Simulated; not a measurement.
# Stretching the linear Li chain

Does stretching change the magnetism or the channel count of the linear Li chain?

Program: an electronic-structure code. Level of theory: DFT PBE, plane waves, PAW; relaxation of a chain's period, in the first sound run; inputs show where later runs differ. Results are calculated unless marked as measured.

## Step 1: The starting structure

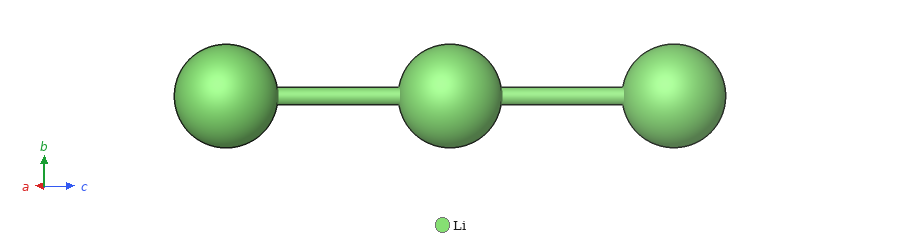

The starting structure, seen from the side, with the c axis across the page (lithium green). 1×1×2 cells are drawn. Some periodic images of atoms are drawn too.

The cell holds 1 atom: 1 Li. Cell: a = 7.500 Å, b = 7.500 Å, c = 2.381 Å, α = 90.0°, β = 90.0°, γ = 90.0°. Vacuum lies along a and b. The structure's axis is c.

## Step 2: Relaxation of atoms and period

Band widths follow the bond lengths, so the chain is relaxed first. The atoms and the third cell vector are free; the box across stays fixed as vacuum. Moments are seeded so that a magnetic state can form if it lies lower. A Fermi-Dirac smearing is set since the result may be a metal. The pressure printed is a third of the stress's trace over the whole box, vacuum included; only the stress along the axis is relaxed.

Input file input.yaml:

```yaml
crystal:
  lattice:
    - [7.5, 0.0, 0.0]
    - [0.0, 7.5, 0.0]
    - [0.0, 0.0, 2.3808]
  atoms:
    - { symbol: Li, position: [0.5, 0.5, 0.0], spin: 0.5 }
magnetization:
  spin_polarized: true
kpoints:
  mp_grid: { grid: [1, 1, 34] }
scf:
  occupations: { method: fermi_dirac, width: 0.05 }
hamiltonian:
  xc: pbe
relax:
  cell: { fix: [a, b, alpha, beta, gamma] }
  max_steps: 60
```

Run with:

```sh
> dft run input.yaml --threads 4 --pin off --max-ram 8192MiB --backend cpu --events-out ev --progress --plain --runs-dir out
```

Numbers of over 12 decimals in the logs are rounded to 6 here.

Output:

```text
Engine: dft, x86_64-unknown-linux-gnu
Pseudopotentials: kind: paw
Pseudopotential: Li, paw, valence charge 3, recommended cutoff 420 eV (normal), Li.paw
Functional definition: PBE
  parameter kappa = 0.804
  parameter beta = 0.066725
  exchange = pbe_x(kappa = kappa, mu = beta*pi^2/3)
  correlation = pbe_c(beta = beta)
Crystal: 1 atoms, lattice volume = 133.920 Å³
Basis set: ecut = 420 eV, 2599 PW (Γ), exchange–correlation on 108×108×32 points (8 copies of the dense FFT grid, shifted against one another)
Bands: 6, of which v1, the nominal top of the filled ones, is band 2 counted from 1 (1 counted from 0)
Symmetry: 16 space group operations
Space group: P4/mmm (ITA 123), of the structure as read, at distance tolerance 5.1e-5 Å
Magnetic group: BNS 123.339 (UNI 999), of the structure as read, at distance tolerance 5.1e-5 Å
k-points: 18 of 34
Non-local potential: Li, projectors of the file, l = 0: 3, l = 1: 2, l = 2: 1
PAW form: soft (Blöchl's): semilocal exchange-correlation on the pseudo side does not see the compensation charge
PAW one-centre angular grid: Li, 110 points (default); XC on 64 Gauss nodes
Initial density: superposition of atomic densities (neutral atoms: chi_scale 0, normalization atom)
Starting moments: Σ|m| = 0.5 μB on 1 of 1 site
Initial wavefunctions: pseudopotential atomic-orbital guess
Functional: x = pbe(κ = 0.804, μ = 0.219515), c = pbe(β = 0.066725)
iter 1 solved again at ethr=1.64e-3 eV; its pass at ethr=3.10e-3 eV (dr2=4.91e-2 eV) is discarded
SCF iter   1: F=—  HF=-203.292667 eV  |F-HF|=—  |Δ(HF+E_count)|=         —  Δρ=1.91e-2 (↑1.89e-2 ↓1.91e-2)  dr2=4.96e-2  dr2_m=4.38e-1  M=0.089 μB ∫|m|=0.090 μB  β_m=0.30  ethr=1.64e-3  ⟨swp⟩=1.0  Hψ=2287  notcnv=0
preconditioner: auto → LDOS  [metal: Δε(μ)=0.102 eV  Ē_g=4.738 eV  σ=0.050 eV  W_gap=0.47  n_scr=8 (ndim 8)  ℏωp=3.2 eV  f_vac=0.288  D(μ)=0.53/eV (n_scr^D=4)]
spin=Collinear: LDOS preconditioning applied to the charge; magnetization (m = ρ↑ − ρ↓) channel mixes plain (no charge-response kernel on spin).
SCF iter   2: F=—  HF=-203.390845 eV  |F-HF|=—  |Δ(HF+E_count)|=   9.82e-2  Δρ=1.36e-2 (↑1.33e-2 ↓1.36e-2)  dr2=3.29e-2  dr2_m=2.19e-1  M=0.072 μB ∫|m|=0.073 μB  β_m=0.30  ethr=1.64e-3  ⟨swp⟩=1.6  Hψ=242  notcnv=0
SCF iter   3: F=—  HF=-203.435291 eV  |F-HF|=—  |Δ(HF+E_count)|=   4.44e-2  Δρ=9.50e-3 (↑9.47e-3 ↓9.50e-3)  dr2=6.12e-4  dr2_m=1.10e-1  M=0.055 μB ∫|m|=0.056 μB  β_m=0.30  ethr=1.10e-3  ⟨swp⟩=2.6  Hψ=400  notcnv=0
SCF iter   4: F=—  HF=-203.462635 eV  |F-HF|=—  |Δ(HF+E_count)|=   2.73e-2  Δρ=6.75e-3 (↑6.71e-3 ↓6.75e-3)  dr2=3.45e-4  dr2_m=5.54e-2  M=0.043 μB ∫|m|=0.044 μB  β_m=0.30  ethr=2.04e-5  ⟨swp⟩=2.0  Hψ=422  notcnv=0
SCF iter   5: F=—  HF=-203.478002 eV  |F-HF|=—  |Δ(HF+E_count)|=   1.54e-2  Δρ=4.78e-3 (↑4.76e-3 ↓4.78e-3)  dr2=5.74e-6  dr2_m=2.79e-2  M=0.032 μB ∫|m|=0.033 μB  β_m=0.30  ethr=1.15e-5  ⟨swp⟩=2.0  Hψ=432  notcnv=0
SCF iter   6: F=—  HF=-203.485010 eV  |F-HF|=—  |Δ(HF+E_count)|=   7.01e-3  Δρ=3.39e-3 (↑3.38e-3 ↓3.39e-3)  dr2=2.45e-6  dr2_m=1.41e-2  M=0.025 μB ∫|m|=0.026 μB  β_m=0.30  ethr=1.91e-7  ⟨swp⟩=2.0  Hψ=274  notcnv=0
SCF iter   7: F=—  HF=-203.488688 eV  |F-HF|=—  |Δ(HF+E_count)|=   3.68e-3  Δρ=2.41e-3 (↑2.41e-3 ↓2.41e-3)  dr2=3.24e-7  dr2_m=7.11e-3  M=0.019 μB ∫|m|=0.020 μB  β_m=0.30  ethr=8.16e-8  ⟨swp⟩=2.0  Hψ=383  notcnv=0
Mixer restart at iter 7: flushing history
spin-set hold released at iteration 7 (site moments contracting): the magnetisation degrees of freedom join the quasi-Newton model from the next iteration; the mixer history was flushed
SCF iter   8: F=—  HF=-203.490617 eV  |F-HF|=—  |Δ(HF+E_count)|=   1.93e-3  Δρ=1.71e-3 (↑1.71e-3 ↓1.71e-3)  dr2=1.23e-7  dr2_m=3.60e-3  M=0.015 μB ∫|m|=0.016 μB  β_m=0.65  ethr=1.08e-8  ⟨swp⟩=2.1  Hψ=276  notcnv=0
SCF iter   9: F=—  HF=-203.492852 eV  |F-HF|=—  |Δ(HF+E_count)|=   2.24e-3  Δρ=6.05e-5 (↑6.05e-5 ↓5.97e-5)  dr2=6.62e-9  dr2_m=4.43e-6  M=0.003 μB ∫|m|=0.004 μB  β_m=0.82  ethr=4.11e-9  ⟨swp⟩=3.0  Hψ=331  notcnv=0
SCF iter  10: F=—  HF=-203.492895 eV  |F-HF|=—  |Δ(HF+E_count)|=   4.27e-5  Δρ=2.87e-5 (↑2.87e-5 ↓2.80e-5)  dr2=4.14e-9  dr2_m=9.87e-7  M=0.002 μB ∫|m|=0.002 μB  β_m=0.91  ethr=2.21e-10  ⟨swp⟩=4.5  Hψ=512  notcnv=0
SCF iter  11: F=—  HF=-203.492904 eV  |F-HF|=—  |Δ(HF+E_count)|=   8.69e-6  Δρ=4.21e-6 (↑4.21e-6 ↓4.15e-6)  dr2=6.97e-11  dr2_m=2.14e-8  M=0.000 μB ∫|m|=0.000 μB  β_m=0.96  ethr=1.38e-10  ⟨swp⟩=4.2  Hψ=486  notcnv=0
SCF iter  12: F=—  HF=-203.492904 eV  |F-HF|=—  |Δ(HF+E_count)|=   1.93e-7  Δρ=1.18e-7 (↑1.18e-7 ↓1.14e-7)  dr2=9.73e-13  dr2_m=1.60e-11  M=-0.000 μB ∫|m|=0.000 μB  β_m=0.98  ethr=2.32e-12  ⟨swp⟩=3.5  Hψ=455  notcnv=0
SCF iter  13: F=-203.492904 eV  HF=-203.492904 eV  |F-HF|=8.84e-12  |Δ(HF+E_count)|=  3.15e-10  Δρ=2.02e-8 (↑2.02e-8 ↓2.01e-8)  dr2=2.59e-13  dr2_m=4.73e-13  M=-0.000 μB ∫|m|=0.000 μB  ethr=1.00e-12  ⟨swp⟩=2.1  Hψ=380  notcnv=0
WARN: the starting moments were not kept: the SCF closed with an absolute magnetisation of 8.6e-7 μB, where they sum to 0.5 μB in size (1 site). That is at most 0.1 of that sum. Measured as dr2_m measures the in/out step, that magnetisation stands 6.0e-14 eV from none, at or under the dr2_threshold of 1.0e-7 eV: it is no larger than a step whose dr2_m would equal this threshold. The system may hold no moment; this SC [...]
SCF 1 converged in 13 iterations: F = -203.492904 eV  dr2 = 2.59e-13
  greatest PAW one-centre occupation: 1.000 electrons in one spin orbital (limit 2), on the Li atom at site 0 (counted from 0), in its partial waves of l = 0
relax step   1: F+E_penalty+E_count = -203.49290404 eV  Δ(F+E_penalty+E_count) = +0.000e0 eV  max|allowed force component| = 0.000e0 eV/Å  Δτ_max = 0.0000 Å  P = +0.635 GPa  Ω = 133.920 Å³  fix = [a, b, alpha, beta, gamma]  reactions: a -0.333, b -0.333 GPa  (13 SCF iters, dr2 threshold 1.00e-7 eV, accepted)
Crystal: 1 atoms, lattice volume = 140.449 Å³
Basis set: ecut = 420 eV, 2745 PW (Γ), exchange–correlation on 108×108×32 points (8 copies of the dense FFT grid, shifted against one another)
Initial density: handed on by an earlier stage of this run
Starting moments: Σ|m| = 0.5 μB on 1 of 1 site; this step starts from the density that it was given
Initial wavefunctions: those handed on with the density
iter 1 solved again at ethr=1.34e-5 eV; its pass at ethr=3.10e-3 eV (dr2=4.02e-4 eV) is discarded
SCF iter   1: F=—  HF=-203.580473 eV  |F-HF|=—  |Δ(HF+E_count)|=         —  Δρ=8.17e-4 (↑7.93e-4 ↓8.17e-4)  dr2=4.02e-4  dr2_m=8.09e-4  M=-0.005 μB ∫|m|=0.006 μB  β_m=0.30  ethr=1.34e-5  ⟨swp⟩=1.1  Hψ=2230  notcnv=0
[...]
relax step   8: F+E_penalty+E_count = -203.72459523 eV  Δ(F+E_penalty+E_count) = -2.506e-5 eV  max|allowed force component| = 0.000e0 eV/Å  Δτ_max = 0.0000 Å  P = -0.207 GPa  Ω = 169.392 Å³  energy of the carried Pulay correction = -2.010e-5 eV  fix = [a, b, alpha, beta, gamma]  reactions: a -0.310, b -0.310 GPa  (7 SCF iters, accepted)
Basis set: ecut = 420 eV, 3323 PW (Γ), exchange–correlation on 108×108×48 points (8 copies of the dense FFT grid, shifted against one another)
Initial wavefunctions: pseudopotential atomic-orbital guess (no wavefunctions were taken with the density)
iter 1 solved again at ethr=1.13e-6 eV; its pass at ethr=3.10e-3 eV (dr2=3.39e-5 eV) is discarded
SCF iter   1: F=—  HF=-203.721513 eV  |F-HF|=—  |Δ(HF+E_count)|=         —  Δρ=1.36e-4 (↑1.36e-4 ↓1.36e-4)  dr2=2.62e-5  dr2_m=1.70e-13  M=-0.000 μB ∫|m|=0.000 μB  β_m=0.30  ethr=1.13e-6  ⟨swp⟩=2.7  Hψ=2404  notcnv=0
preconditioner: auto → none  [insulator: Δε(μ)=0.171 eV  Ē_g=3.901 eV  σ=0.050 eV  W_gap=0.69  n_scr=8 (ndim 8)  ℏωp=2.9 eV  f_vac=0.292  D(μ)=0.64/eV (n_scr^D=0)  ε∞_Penn≈1.5]
SCF iter   2: F=—  HF=-203.723461 eV  |F-HF|=—  |Δ(HF+E_count)|=   1.95e-3  Δρ=9.48e-5 (↑9.48e-5 ↓9.48e-5)  dr2=3.46e-6  dr2_m=1.28e-13  M=-0.000 μB ∫|m|=0.000 μB  β_m=0.38  ethr=8.73e-7  ⟨swp⟩=1.9  Hψ=320  notcnv=0
SCF iter   3: F=—  HF=-203.725371 eV  |F-HF|=—  |Δ(HF+E_count)|=   1.91e-3  Δρ=4.72e-5 (↑4.72e-5 ↓4.72e-5)  dr2=2.67e-6  dr2_m=7.39e-14  M=-0.000 μB ∫|m|=0.000 μB  β_m=0.69  ethr=1.15e-7  ⟨swp⟩=3.0  Hψ=406  notcnv=0
SCF iter   4: F=—  HF=-203.726276 eV  |F-HF|=—  |Δ(HF+E_count)|=   9.06e-4  Δρ=1.53e-5 (↑1.53e-5 ↓1.53e-5)  dr2=7.57e-7  dr2_m=2.51e-14  M=-0.000 μB ∫|m|=0.000 μB  β_m=0.82  ethr=8.91e-8  ⟨swp⟩=2.9  Hψ=388  notcnv=0
SCF iter   5: F=—  HF=-203.726429 eV  |F-HF|=—  |Δ(HF+E_count)|=   1.53e-4  Δρ=2.51e-6 (↑2.51e-6 ↓2.51e-6)  dr2=1.16e-8  dr2_m=3.44e-15  M=-0.000 μB ∫|m|=0.000 μB  β_m=0.91  ethr=2.52e-8  ⟨swp⟩=2.1  Hψ=332  notcnv=0
SCF iter   6: F=—  HF=-203.726435 eV  |F-HF|=—  |Δ(HF+E_count)|=   5.31e-6  Δρ=3.35e-7 (↑3.35e-7 ↓3.35e-7)  dr2=1.35e-9  dr2_m=9.22e-16  M=-0.000 μB ∫|m|=0.000 μB  β_m=0.95  ethr=3.87e-10  ⟨swp⟩=2.7  Hψ=276  notcnv=0
SCF iter   7: F=—  HF=-203.726435 eV  |F-HF|=—  |Δ(HF+E_count)|=   9.18e-8  Δρ=3.96e-8 (↑3.93e-8 ↓3.96e-8)  dr2=3.59e-11  dr2_m=1.31e-16  M=-0.000 μB ∫|m|=0.000 μB  β_m=0.95  ethr=4.51e-11  ⟨swp⟩=2.2  Hψ=260  notcnv=0
SCF iter   8: F=—  HF=-203.726506 eV  |F-HF|=—  |Δ(HF+E_count)|=   7.08e-5  Δρ=4.76e-7 (↑4.76e-7 ↓4.76e-7)  dr2=4.13e-9  dr2_m=3.83e-17  M=-0.000 μB ∫|m|=0.000 μB  β_m=0.95  ethr=1.00e-12  ⟨swp⟩=6.7  Hψ=624  notcnv=0
SCF iter   9: F=—  HF=-203.726506 eV  |F-HF|=—  |Δ(HF+E_count)|=  5.99e-11  Δρ=4.75e-7 (↑4.75e-7 ↓4.75e-7)  dr2=4.12e-9  dr2_m=3.49e-17  M=-0.000 μB ∫|m|=0.000 μB  β_m=0.76  ethr=1.20e-12  ⟨swp⟩=1.5  Hψ=234  notcnv=0
SCF iter  10: F=—  HF=-203.726506 eV  |F-HF|=—  |Δ(HF+E_count)|=   3.59e-9  Δρ=4.79e-7 (↑4.79e-7 ↓4.79e-7)  dr2=4.07e-9  dr2_m=1.23e-17  M=-0.000 μB ∫|m|=0.000 μB  β_m=0.88  ethr=1.20e-12  ⟨swp⟩=1.6  Hψ=236  notcnv=0
SCF iter  11: F=—  HF=-203.726506 eV  |F-HF|=—  |Δ(HF+E_count)|=   1.21e-8  Δρ=5.01e-7 (↑5.01e-7 ↓5.01e-7)  dr2=4.30e-9  dr2_m=9.91e-19  M=0.000 μB ∫|m|=0.000 μB  β_m=0.58  ethr=1.20e-12  ⟨swp⟩=1.7  Hψ=240  notcnv=0
SCF iter  12: F=—  HF=-203.726506 eV  |F-HF|=—  |Δ(HF+E_count)|=   2.38e-8  Δρ=4.53e-7 (↑4.52e-7 ↓4.53e-7)  dr2=3.60e-9  dr2_m=2.96e-17  M=-0.000 μB ∫|m|=0.000 μB  β_m=0.49  ethr=1.20e-12  ⟨swp⟩=1.7  Hψ=242  notcnv=0
SCF iter  13: F=—  HF=-203.726506 eV  |F-HF|=—  |Δ(HF+E_count)|=   4.79e-8  Δρ=3.24e-7 (↑3.24e-7 ↓3.24e-7)  dr2=1.86e-9  dr2_m=2.54e-16  M=-0.000 μB ∫|m|=0.000 μB  β_m=0.46  ethr=1.20e-12  ⟨swp⟩=2.8  Hψ=284  notcnv=0
SCF iter  14: F=—  HF=-203.726506 eV  |F-HF|=—  |Δ(HF+E_count)|=   4.70e-8  Δρ=3.97e-8 (↑3.88e-8 ↓3.97e-8)  dr2=2.40e-11  dr2_m=9.68e-16  M=-0.000 μB ∫|m|=0.000 μB  β_m=0.73  ethr=1.20e-12  ⟨swp⟩=2.6  Hψ=296  notcnv=0
SCF iter  15: F=-203.726506 eV  HF=-203.726506 eV  |F-HF|=8.19e-12  |Δ(HF+E_count)|=    0.00e0  Δρ=7.23e-9 (↑7.03e-9 ↓7.23e-9)  dr2=3.47e-13  dr2_m=4.35e-16  M=-0.000 μB ∫|m|=0.000 μB  ethr=1.00e-12  ⟨swp⟩=4.2  Hψ=504  notcnv=0
the starting moments were not kept: the SCF closed with an absolute magnetisation of 7.3e-8 μB, where they sum to 0.5 μB in size (1 site). That is at most 0.1 of that sum. Measured as dr2_m measures the in/out step, that magnetisation stands 4.2e-16 eV from none, at or under the dr2_threshold of 1.0e-11 eV: it is no larger than a step whose dr2_m would equal this threshold.
SCF 9 converged in 15 iterations: F = -203.726506 eV  dr2 = 3.47e-13
relax step   9: F+E_penalty+E_count = -203.72650565 eV  Δ(F+E_penalty+E_count) = -1.910e-3 eV  max|allowed force component| = 0.000e0 eV/Å  Δτ_max = 0.0000 Å  P = -0.192 GPa  Ω = 169.392 Å³  fix = [a, b, alpha, beta, gamma]  reactions: a -0.307, b -0.307 GPa  stress off target by 3.83e-2 GPa on what of the cell is left free  SCF on the basis re-selected at this cell (its energy is not comparable with the rows above)  (15 SCF iters)
basis re-selected at this cell: Δ(F+E_penalty+E_count) = -1.910e-3 eV, ΔP = +0.015 GPa vs the last step (what re-selecting the basis moved, of the pressure what is left beyond the Pulay correction that the steps carried, after the strain that the cell walked since its last selection, with what the two solves' SCF thresholds leave and, on support functions, any second-order correction that the steps lacked; it is no measure of the basis error at this ecutwfc). The dense FFT grid was sized anew with the basis: this SCF ran on 54×54×24 points, the steps before it on 54×54×16, so part of this shift can come from that change (see relax.cell in the input reference). [rest of the remark cut]
SCF converged after 15 iterations
Magnetization: -0.0000 μB (1.5000 up, 1.5000 down)
Absolute magnetization: 0.0000 μB (∫|ρ↑−ρ↓|, with the PAW one-centre terms)
Spin contamination: 0.0000 ħ² per cell (⟨S²⟩ above its minimum at these occupations)
Per-site moments (μB) at R_I (Å): [(-2.5441676574833526e-8, 1.242209)]
Free energy (F): -203.726506 eV
Harris-Foulkes:  -203.726506 eV  (|F-HF|=8.19e-12)
Internal energy: -203.720980 eV  (E = F + TS)
E sigma→0 (E₀):  -203.723743 eV
Entropy (-TS):   -0.005525 eV (-5.525 meV/atom)
Fermi energy:    -2.792256 eV
--- Per-component energies (eV) ---
  E_band       = -104.869581
  E_kinetic    = 19.477036
  E_local      = -208.974322  (includes V_loc(G=0)·N_el)
  E_nonlocal   = -33.299719
  E_hartree    = 70.704937
  E_xc         = -8.558177
  E_vxc        = -10.964644  (∫ρ·V_xc dr)
  E_paw        = -20.951907  (= ΣΔE_a)
  E_vpaw       = -12.517820  (= ΣTr[D̂ρ^β])
  E_aug_tail   = 0.000010  (compensation charges beyond the density's cutoff)
  E_ewald      = -22.118839
  E_smearing   = -0.005525  (= −TS)
  E_closure    = -0.000000  (closes the sum)
  Σ components = -203.726506   (vs F -203.726506, Δ=0.00e0)
--- Forces (eV/Å), atoms counted from 1 ---
  atom   1  Li     0.00000000    -0.00000000     0.00000000
  max |Σ_I F_I| component: 7.89e-30 eV/Å
--- Stress (GPa, compression-positive) ---
       -0.306693       0.000000       0.000000
        0.000000      -0.306693       0.000000
        0.000000       0.000000       0.038293
  P = ⅓ Tr σ = -0.1917 GPa (-1.917 kbar)
--- Relaxed structure (8 steps of the walk, 8 accepted, 1 SCFs on fresh bases) ---
  F+E_penalty+E_count = -203.72650565 eV   max|allowed force component| = 0.000e0 eV/Å   (the final SCF, on the basis selected at the relaxed cell)
  cell:  # Å, volume = 169.3921 Å³
    - [7.5, 0.0, 0.0]
    - [0.0, 7.5, 0.0]
    - [0.0, 0.0, 3.011415]
  atoms:
    - { symbol: Li, position: [0.5, 0.5, 0.0] }
```

It took 20 s on 4 threads of Intel Xeon Platinum 8375C at 2.90GHz (Ice Lake), shared host; peak memory 0.43 GiB; 38 s of CPU time.

Relaxation path:

| step | energy less that of the first step (eV) | largest force component (eV/Å) | pressure (GPa) | volume (Å³) |
| --- | --- | --- | --- | --- |
| 1 | 0.0000 | 0.0000 | 0.64 | 133.92 |
| 2 | -0.0896 | 0.0000 | 0.40 | 140.45 |
| 3 | -0.1525 | 0.0000 | 0.21 | 146.94 |
| 4 | -0.1946 | 0.0000 | 0.06 | 153.46 |
| 5 | -0.2201 | 0.0000 | -0.07 | 160.16 |
| 6 | -0.2309 | 0.0000 | -0.17 | 166.86 |
| 7 | -0.2317 | 0.0000 | -0.20 | 168.96 |
| 8 | -0.2317 | 0.0000 | -0.21 | 169.39 |
| 9* | -0.2336 | 0.0000 | -0.19 | 169.39 |

Relaxation steps marked * repeat the geometry before them on a plane-wave basis chosen anew for their cell, so energy and pressure can jump there.

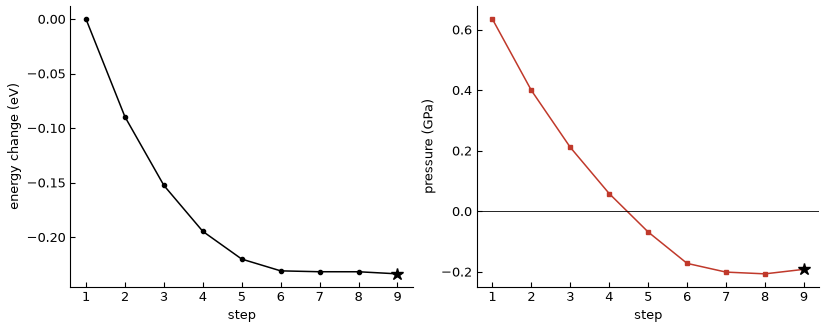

Energy and pressure along the relaxation. Stars mark steps on a basis chosen anew.

| cell as run | before | after | change |
| --- | --- | --- | --- |
| c (Å) | 2.381 | 3.011 | +26.5 % |

The relaxed structure:

```cif
data_structure
_symmetry_space_group_name_H-M 'P 1'
_symmetry_Int_Tables_number 1
_cell_length_a 7.5000
_cell_length_b 7.5000
_cell_length_c 3.0114
_cell_angle_alpha 90.000
_cell_angle_beta 90.000
_cell_angle_gamma 90.000
_cell_volume 169.39
loop_
_atom_site_label
_atom_site_type_symbol
_atom_site_fract_x
_atom_site_fract_y
_atom_site_fract_z
_atom_site_occupancy
Li1 Li 0.50000 0.50000 0.00000 1
```

This step gave:

| Item | Value |
| --- | --- |
| energy at zero smearing | -203.7237 eV |
| cell length along the wire | 3.011 Å |

The cell's length comes to 3.011 Å with no moment. That is +26 % against the start, more than a small adjustment.

The cell grew by 26.5 % in its periodic edges.

(Continued in part 2 of 3.)

[Logs are printed without paths, hosts, clocks, repeated set-up lines and the standing remarks that a program may print on its own settings, such as how far it seeks lower states.]

[Hosts, paths, dates, database ids (printed as entryN), source tags and the programs' standing remarks are cut or masked in the printed files.]
